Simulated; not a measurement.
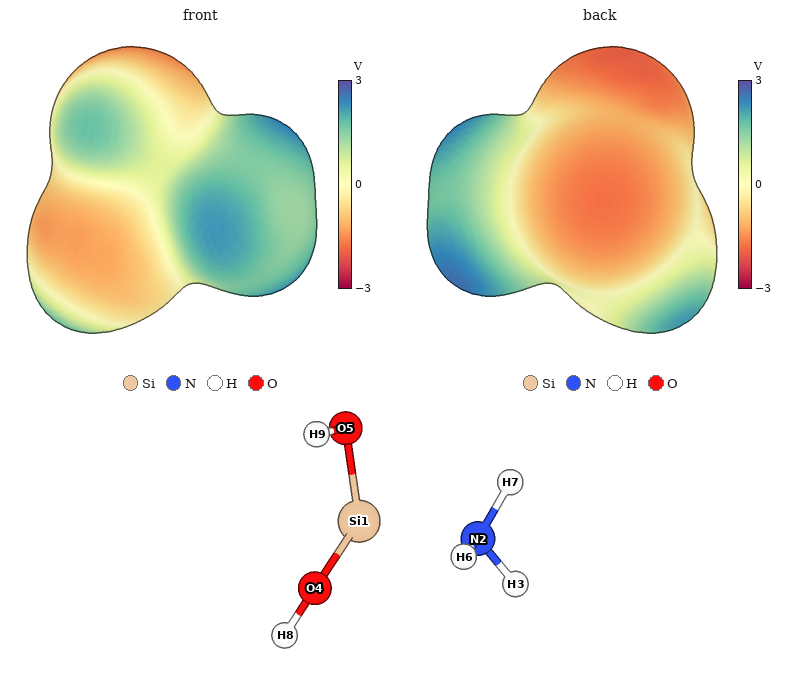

Figure. H$_{2}$O$_{2}$Si···NH$_{3}$. The molecular electrostatic potential painted on the density surface at 0.002 e/bohr³, seen from the front and from behind; the colour scale runs from red (negative) to blue (positive). The bare structure is drawn below in the same view.

The product side of a reaction path; geometry: PBE0-D4/def2-TZVP.

All numbers below come from RKS PBE0-D4/def2-TZVPP.

```yaml
atoms:
  - { symbol: Si, position_ang: [-1.1688, 0.0239, -0.0097] }
  - { symbol: N, position_ang: [0.6414, -1.0617, -0.1124] }
  - { symbol: H, position_ang: [0.6528, -1.8932, 0.4677] }
  - { symbol: O, position_ang: [-0.4304, 1.0292, 1.1535] }
  - { symbol: O, position_ang: [-0.7283, 0.8751, -1.3917] }
  - { symbol: H, position_ang: [1.3672, -0.4262, 0.2088] }
  - { symbol: H, position_ang: [0.8272, -1.3233, -1.0748] }
  - { symbol: H, position_ang: [-0.9284, 1.0962, 1.9691] }
  - { symbol: H, position_ang: [-0.2326, 1.6800, -1.2106] }
```

**Describe the electrostatic potential map.**

The most negative region (about −1.9 V) lies over O5, the most positive (about +2.5 V) over H3. O5 is a likely acceptor of a hydrogen bond.

Time and hardware: the PBE0-D4/def2-TZVPP run behind this (9 atoms in its input) took 2.4 s of wall time on 4 threads of Intel Xeon at 2.7 GHz. Launch command: `dft run in.yaml --threads 4 --pin off --events-out ev --progress --plain --max-ram 9574MiB`. The host was shared, and the program was a development build.
